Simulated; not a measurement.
# Run report: YN, single-point calculation

YN (Fm-3m, 2 atoms in the cell), computed with DFT, HSE06, plane waves, PAW, no spin polarisation (unnamed code).

The structure was built on a prototype by a generator. The geometry comes from this level: r2SCAN.

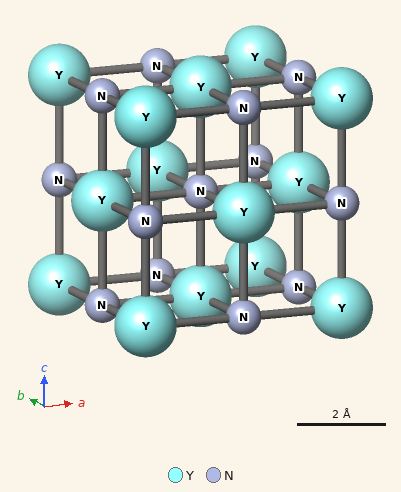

*The structure as given in the input (ball-and-stick view of the cell 4 times as large as that of the calculation, set on its symmetry axes, seen slightly off an axis). An atom can appear more than once, as a periodic image.*

Near neighbours in the periodic cell (some may lie outside the picture): Y has 6 N at 2.45 Å; N has 6 Y at 2.45 Å.

## Input
```yaml
crystal:
  lattice:
    - [0.0, 2.4480481424, 2.4480481424]
    - [2.4480481424, 0.0, 2.4480481424]
    - [2.4480481424, 2.4480481424, 0.0]
  atoms:
    - { symbol: "Y", position: [0.0, 0.0, 0.0] }
    - { symbol: "N", position: [0.5, 0.5, 0.5] }
kpoints:
  mp_grid: { grid: [6, 6, 6] }
  band_path:
    path:
      - [0.0, 0.0, 0.0]
      - [0.5, 0.0, 0.5]
      - [0.625, 0.25, 0.625]
      - [0.375, 0.375, 0.75]
      - [0.5, 0.5, 0.5]
      - [0.5, 0.25, 0.75]
      - [0.0, 0.5, 0.5]
    npoints: 1
hamiltonian:
  xc: hse06
scf:
  occupations: { method: fixed }
  n_extra_bands: 4
output:
  forces: true
  stress: true
  eigenvalues: true
  write_density: true
  write_potential: true
  elf: true
  volumetric_format: npy
```

Hardware: 4 threads of Arm Neoverse V1, 24 GiB of memory available, shared host.

Command:
```bash
dft run input.yaml --threads 4 --pin off --max-ram 3686MiB --backend cpu --events-out ev --progress --plain --runs-dir out
```

## The program's output
```
Warning: output.stress: scf.convergence.dr2_threshold = 1e-7 eV (the SCF's general default) is looser than the 2e-10 eV advised for a printed stress (1e-10 eV for each atom of the cell: 2). What an SCF threshold leaves in a stress goes as its square root, and in the free energy as the threshold itself, and one threshold admits the most on a small cell: of the crystals measured, under no hybrid functional and no lock of the moments, on runs that ended without the residual-converged pass, on stresses that held no estimate of that error, the worst erred by over 100 MPa in a component at 1e-7 eV an atom and by under 5 at 1e-10. Set scf.convergence.dr2_threshold to 2e-10 eV or tighter. The threshold is an SCF's pass mark: one that does not reach it within its budget of iterations ends unconverged, or closes short of it on a stop that the run arms, and scf.convergence.dr2_threshold's page says what that costs each kind of run
Warning: output.stress: scf.exx.energy_threshold = 1e-6 eV is looser than the 2e-8 eV advised for a stress under a hybrid functional (1e-8 eV for each atom of the cell: 2). Every SCF of the exchange loop can meet its threshold on dr2 while the loop round them stops early: no threshold on dr2 bounds what that leaves in the stress. Set scf.exx.energy_threshold to 2e-8 eV or tighter. The threshold is the loop's pass mark: a loop that does not reach it within its budget of cycles ends unconverged, and scf.exx.energy_threshold's page has the law
scf.n_extra_bands = 4 over 8 filled bands (N_el = 16.0): the run solves 12 bands
Engine: dft, aarch64-unknown-linux-gnu
Pseudopotentials: kind: paw
Pseudopotential: Y, paw, valence charge 11, recommended cutoff 420 eV (normal), Y.paw
Pseudopotential: N, paw, valence charge 5, recommended cutoff 420 eV (normal), N.paw
Functional definition: HSE06
  parameter a = 0.25
  parameter omega = 0.11/bohr
  exchange = pbe_x - a*pbe_x_sr(omega) + a*exact_x_sr(omega)
  correlation = pbe_c
davidson cushion auto → on  (no smearing: the cushion is to keep the highest requested band from converging to the state above it; pin scf.eigensolver.cushion to override)
Crystal: 2 atoms, lattice volume = 29.342 Å³
Basis set: ecut = 420 eV, 537 PW (Γ), exchange–correlation on 48×48×48 points (8 copies of the dense FFT grid, shifted against one another)
Bands: 12, of which v1, the nominal top of the filled ones, is band 8 counted from 1 (7 counted from 0)
Symmetry: 48 space group operations
Space group: Fm-3m (ITA 225), of the structure as read, at distance tolerance 3.1e-5 Å
k-points: 16 of 216
Non-local potential: Y, projectors of the file, l = 0: 3, l = 1: 2, l = 2: 2, l = 3: 1
Non-local potential: N, projectors of the file, l = 0: 2, l = 1: 2, l = 2: 1
PAW form: soft (Blöchl's): semilocal exchange-correlation on the pseudo side does not see the compensation charge
PAW frozen core: Y, regenerated for the run's functional, and the local potential with it (the file was generated under x = pbe(κ = 0.804, μ = 0.2195149727645171), c = pbe(β = 0.06672455060314922))
PAW frozen core: N, regenerated for the run's functional, and the local potential with it (the file was generated under x = pbe(κ = 0.804, μ = 0.2195149727645171), c = pbe(β = 0.06672455060314922))
PAW one-centre angular grid: Y, 590 points (default); XC on 64 Gauss nodes
PAW one-centre angular grid: N, 110 points (default); XC on 64 Gauss nodes
Initial density: superposition of atomic densities (neutral atoms: chi_scale 0, normalization atom), corrected by the library's trained network
Initial wavefunctions: pseudopotential atomic-orbital guess
Functional: x = pbe(κ = 0.804, μ = 0.2195149727645171), c = pbe(β = 0.06672455060314922), warm-up for x = pbe(κ = 0.804, μ = 0.2195149727645171) + 0.25 (exact − pbe) at short range (hse, ω = 0.20786987370883472 Å⁻¹), c = pbe(β = 0.06672455060314922); HSE06 as pw.x's `hse` composes it (authors' and Libxc's form: `xc: wpbeh`)
SCF iter   1: F=—  HF=-4236.070460 eV  |F-HF|=—  |Δ(HF+E_count)|=         —  Δρ=1.60e-3  dr2=9.45e-4  ethr=1.77e-3  ⟨swp⟩=5.1  Hψ=822  notcnv=0
preconditioner: auto → none  [insulator: Δε(μ)=0.202 eV  Ē_g=16.974 eV  n_scr=8 (ndim 8)  ℏωp=25.6 eV  f_vac=0.000]
SCF iter   2: F=—  HF=-4236.070742 eV  |F-HF|=—  |Δ(HF+E_count)|=   2.82e-4  Δρ=1.54e-3  dr2=7.46e-4  ethr=5.91e-6  ⟨swp⟩=4.1  Hψ=689  notcnv=0
iter 3 solved again at ethr=1.45e-7 eV; its pass at ethr=4.66e-6 eV (dr2=2.31e-5 eV) is discarded
SCF iter   3: F=—  HF=-4236.070596 eV  |F-HF|=—  |Δ(HF+E_count)|=   1.46e-4  Δρ=3.36e-4  dr2=2.40e-5  ethr=1.45e-7  ⟨swp⟩=2.9  Hψ=949  notcnv=0
SCF iter   4: F=-4236.070605 eV  HF=-4236.070603 eV  |F-HF|=2.15e-6  |Δ(HF+E_count)|=   7.03e-6  Δρ=8.19e-5  dr2=9.55e-7  ethr=1.45e-7  ⟨swp⟩=3.0  Hψ=534  notcnv=0
SCF 1 stopped early in 4 iterations: F = -4236.070605 eV  dr2 = 9.55e-7
  greatest PAW one-centre occupation: 0.993 electrons in one spin orbital (limit 2), on the Y atom at site 0 (counted from 0), in its partial waves of l = 0
Initial density: handed on by an earlier stage of this run
Initial wavefunctions: those handed on with the density
Functional: x = pbe(κ = 0.804, μ = 0.2195149727645171) + 0.25 (exact − pbe) at short range (hse, ω = 0.20786987370883472 Å⁻¹), c = pbe(β = 0.06672455060314922); HSE06 as pw.x's `hse` composes it (authors' and Libxc's form: `xc: wpbeh`)
Exchange kernel: α = 0.2500, screened, ω = 0.2079 Å⁻¹, Wigner–Seitz truncation, v(0) = 1045.0176 eV·Å³, q-mesh 6×6×6, nearest image of the exchange supercell L = 20.77 Å, pair-density grid 15×15×15, without the augmentation charges, whose exchange is taken in its separable form by FFT convolution over the k-point mesh (sized by the pseudopotential files, 20×20×20 at the most), smooth part of the exact exchange by density-matrix convolution
Frozen-core exchange: fock
SCF iter   1: F=—  HF=-4238.556527 eV  |F-HF|=—  |Δ(HF+E_count)|=         —  Δρ=8.72e-3  dr2=3.74e-2  ethr=5.97e-8  ⟨swp⟩=7.6  Hψ=1164  notcnv=0
preconditioner: auto → none  [insulator: Δε(μ)=1.192 eV  Ē_g=19.181 eV  n_scr=8 (ndim 8)  ℏωp=25.6 eV  f_vac=0.000]
SCF iter   2: F=—  HF=-4238.548475 eV  |F-HF|=—  |Δ(HF+E_count)|=   8.05e-3  Δρ=7.98e-3  dr2=1.66e-2  ethr=5.97e-8  ⟨swp⟩=6.0  Hψ=1046  notcnv=0
SCF iter   3: F=—  HF=-4238.545141 eV  |F-HF|=—  |Δ(HF+E_count)|=   3.33e-3  Δρ=2.25e-3  dr2=2.19e-3  ethr=5.97e-8  ⟨swp⟩=5.1  Hψ=884  notcnv=0
SCF iter   4: F=—  HF=-4238.552338 eV  |F-HF|=—  |Δ(HF+E_count)|=   7.20e-3  Δρ=1.47e-3  dr2=9.64e-4  ethr=5.97e-8  ⟨swp⟩=4.8  Hψ=831  notcnv=0
SCF iter   5: F=—  HF=-4238.552075 eV  |F-HF|=—  |Δ(HF+E_count)|=   2.63e-4  Δρ=3.03e-4  dr2=3.27e-5  ethr=5.97e-8  ⟨swp⟩=4.0  Hψ=724  notcnv=0
SCF iter   6: F=-4238.552161 eV  HF=-4238.552162 eV  |F-HF|=8.34e-7  |Δ(HF+E_count)|=   8.70e-5  Δρ=1.20e-4  dr2=3.12e-6  ethr=5.97e-8  ⟨swp⟩=3.2  Hψ=614  notcnv=0
SCF 2 stopped early in 6 iterations: F = -4238.552161 eV  dr2 = 3.12e-6
  greatest PAW one-centre occupation: 0.995 electrons in one spin orbital (limit 2), on the Y atom at site 0 (counted from 0), in its partial waves of l = 0
hybrid outer 1: dexx = +8.630e-3 eV, tail = 1.50e-5 eV
Exchange kernel: α = 0.2500, screened, ω = 0.2079 Å⁻¹, Wigner–Seitz truncation, v(0) = 1045.0176 eV·Å³, q-mesh 6×6×6, nearest image of the exchange supercell L = 20.77 Å, pair-density grid 15×15×15, without the augmentation charges, whose exchange is taken in its separable form by FFT convolution over the k-point mesh (sized by the pseudopotential files, 20×20×20 at the most), smooth part of the exact exchange by density-matrix convolution
Frozen-core exchange: fock
SCF iter   1: F=—  HF=-4238.552192 eV  |F-HF|=—  |Δ(HF+E_count)|=         —  Δρ=9.06e-5  dr2=1.45e-6  ethr=4.70e-7  ⟨swp⟩=3.0  Hψ=469  notcnv=0
preconditioner: auto → none  [insulator: Δε(μ)=1.094 eV  Ē_g=19.175 eV  n_scr=8 (ndim 8)  ℏωp=25.6 eV  f_vac=0.000]
SCF iter   2: F=—  HF=-4238.552192 eV  |F-HF|=—  |Δ(HF+E_count)|=   3.16e-7  Δρ=2.55e-5  dr2=5.65e-8  ethr=8.76e-9  ⟨swp⟩=3.1  Hψ=542  notcnv=0
SCF iter   3: F=—  HF=-4238.552192 eV  |F-HF|=—  |Δ(HF+E_count)|=   1.62e-7  Δρ=1.52e-5  dr2=6.82e-8  ethr=2.12e-10  ⟨swp⟩=3.9  Hψ=586  notcnv=0
SCF iter   4: F=-4238.552192 eV  HF=-4238.552192 eV  |F-HF|=9.09e-13  |Δ(HF+E_count)|=   1.79e-8  Δρ=4.16e-7  dr2=3.05e-10  ethr=2.12e-10  ⟨swp⟩=3.1  Hψ=531  notcnv=0
SCF 3 converged in 4 iterations: F = -4238.552192 eV  dr2 = 3.05e-10
  Residual-converged pass: ⟨swp⟩=2.9  Hψ=411  notcnv=0  max |occ|·‖R‖ = 2.4e-6 eV (tolerance 2.4e-6 eV)  dr2=3.04e-10  dr2_onsite=9.61e-12  max |Δocc| = 0.0e0
```

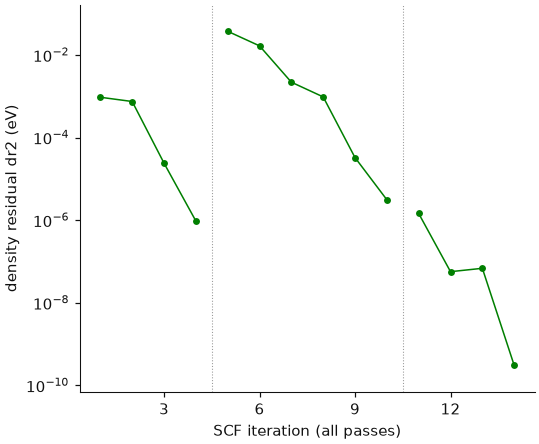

*Convergence of the self-consistent field: density residual dr2 against the SCF iteration. The run starts with a semilocal functional; after that each stretch between dotted lines is one SCF of the hybrid functional between two exact rebuilds of the exchange operator by the outer loop. Early passes are stopped at a loose threshold.*

The passes take 4, 6 and 4 iterations.

```
hybrid outer 2: dexx = +2.540e-7 eV, tail = 5.34e-9 eV, Δε = 1.65e-3 eV (about 3.66e-5 eV left of the loop's levels)
NSCF: frozen V_eff on 7 k-points
hybrid SCF converged: 2 outer / 10 inner (+4 warm-up), last move |dexx| = 2.54e-7 eV, tail = 5.34e-9 eV
Stability not checked: this state was not tested for a lower state beside it, because the functional holds exact exchange (a hybrid, or Hartree-Fock), whose exchange loop this test does not read (fock_operator; see scf.lower_state_search)
Free energy (F): -4238.552192 eV
Frozen-core exchange: fock
Harris-Foulkes:  -4238.552192 eV  (|F-HF|=9.09e-13)
Internal energy: -4238.552192 eV  (E = F + TS)
E sigma→0 (E₀):  -4238.552192 eV
Fermi energy:    11.303050 eV
--- Per-component energies (eV) ---
  E_band       = -78.449951
  E_kinetic    = 436.750157
  E_local      = -603.820670  (includes V_loc(G=0)·N_el)
  E_nonlocal   = 93.516092
  E_hartree    = 186.000880
  E_xc         = -188.829340
  E_vxc        = -221.414109  (∫ρ·V_xc dr)
  E_exx        = -40.719623  (= α·E_x^exact, valence–valence)
  E_paw        = -2960.421266  (= ΣΔE_a)
  E_vpaw       = -74.043903  (= ΣTr[D̂ρ^β])
  E_aug_tail   = 0.000096  (compensation charges beyond the density's cutoff)
  E_ewald      = -1160.625776
  E_core_change = -0.402741  (= ΣΔE_core)
  E_smearing   = -0.000000  (= −TS)
  E_closure    = 0.000000  (closes the sum)
  Σ components = -4238.552192   (vs F -4238.552192, Δ=0.00e0)
--- Forces (eV/Å), atoms counted from 1 ---
  atom   1  Y     -0.00000000     0.00000000     0.00000000
  atom   2  N      0.00000000    -0.00000000     0.00000000
  max |Σ_I F_I| component: 1.37e-29 eV/Å
--- Stress (GPa, compression-positive) ---
       -1.422537      -0.000000       0.000000
        0.000000      -1.422537       0.000000
       -0.000000      -0.000000      -1.422537
  P = ⅓ Tr σ = -1.4225 GPa (-14.225 kbar)
--- Band table (eV; the first three rows and the last of 16) ---
  k-point 0: bands = ["-32.2398", "-10.5379", "-10.5379", "-10.5379", "-3.0525", "11.3031", "11.3031", "11.3031", "15.6072", "15.6072", "15.6072", "16.5542"]
  k-point 1: bands = ["-32.2084", "-10.8896", "-10.5581", "-10.5581", "-2.5534", "9.7990", "10.4667", "10.4667", "15.7728", "16.2943", "16.2943", "18.0151"]
  k-point 2: bands = ["-32.1447", "-11.5048", "-10.5980", "-10.5980", "-1.5935", "7.7189", "9.3069", "9.3069", "16.7306", "17.9440", "17.9440", "19.8208"]
  k-point 15: bands = ["-32.0720", "-11.3123", "-11.0298", "-10.9649", "-2.1797", "9.3643", "9.4859", "9.8568", "14.7194", "18.3262", "19.9210", "20.7453"]
```

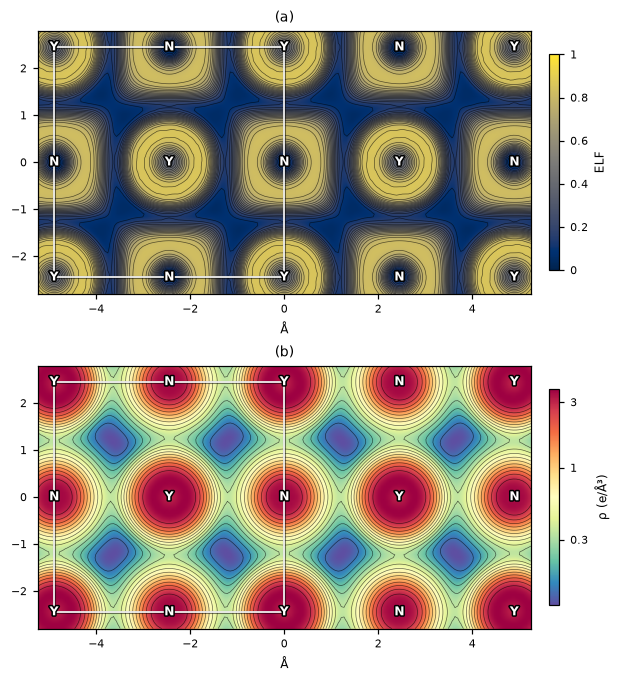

*(a) electron localisation function; (b) valence pseudo-density on the (001) plane of the conventional cell.*

Away from the nuclei the density in this plane falls to 0.1 e/Å³ at its lowest. The strong features right at Y lie inside the PAW spheres (semicore, d or f shells) and say nothing about bonding. Core electrons are frozen (PAW), so the fields are smoothed inside the atomic spheres.

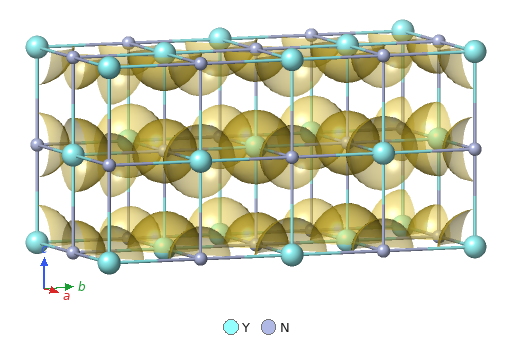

*Isosurface of the valence charge density (pseudo) at 0.8 e/Å³ (yellow), seen slightly off an axis. Sticks mark near contacts. The outline is the cell set on symmetry axes.*

At this value the density breaks into separate islands; it holds about 65 % of the electrons treated as valence (semicore included). It is pinched off along the Y–N (2.45 Å) contacts. On the grid the lowest density along these lines, outside the cores, is 0.34 e/Å³ (Y–N, 2.45 Å).

## Key numbers

- outcome: converged
- space group (tolerance 0.01 Å): Fm-3m (225)
- electrons treated: 16
- free energy: −4238.5522 eV
- Fermi energy: 11.303 eV
- gap on the k-point mesh: 1.09 eV
- pressure: −1.42 GPa
- largest force (length of the vector): under 0.001 eV/Å
- wall time: 15 s (CPU time 52 s)
- peak memory: 0.84 GiB

## Remarks

Warnings of the run: the exchange loop's threshold is looser than advised for the stress; the SCF threshold is looser than advised for the printed stress.
